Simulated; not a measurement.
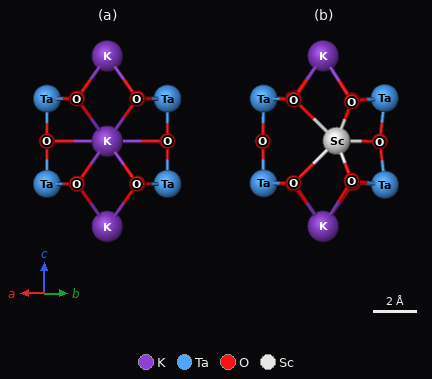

Left: perfect KTaO3. Right: the same region with one point defect, after relaxing the atoms in a supercell of 40 sites. The picture is a ball-and-stick view of the atoms within 4.6 Å of one point, in a slice 5.0 Å thick across the line of sight, seen along [110].

Theory: DFT, PBEsol, PAW, plane waves. Set-up: plane-wave cutoff 420 eV; k-point mesh 1 × 1 × 1; mesh shifted by (0.25, 0.25, 0.25); collinear spin. Fermi-Dirac smearing of 0.01 eV. A uniform background neutralises the charged cell. The axes drawn are those of the host's conventional cell.

Question: Which defect is it?

Answer: A potassium atom is replaced by scandium.

The charge state of the cell is +1.

Question: How does the lattice respond?

Answer: In the host the K atom has 12 O at 2.82 Å; the Sc atom ends with 4 O at 2.11 to 2.12 Å. Of the host's atoms, an oxygen atom moves furthest from its site, by 0.19 Å. The Sc atom itself moves 0.87 Å from where it was put. The cell's net moment is 1.00 μB.

Limits of the set-up: the periodic images lie only 8.0 Å apart, so the values are limited by the cell's size; the cell is charged, on a uniform background, and energies carry no finite-size correction.

Run time: a run of the calculation behind this (40 atoms in its input, 3 SCF iterations) took 1.8 min of wall time on 7 threads of Arm Neoverse V2. The command was `dft run in.yaml --threads 7 --pin off --max-ram 13300MiB --runs-dir r --events-out ev --progress --plain`. The machine was shared, so the time is rough. The program was a development build.
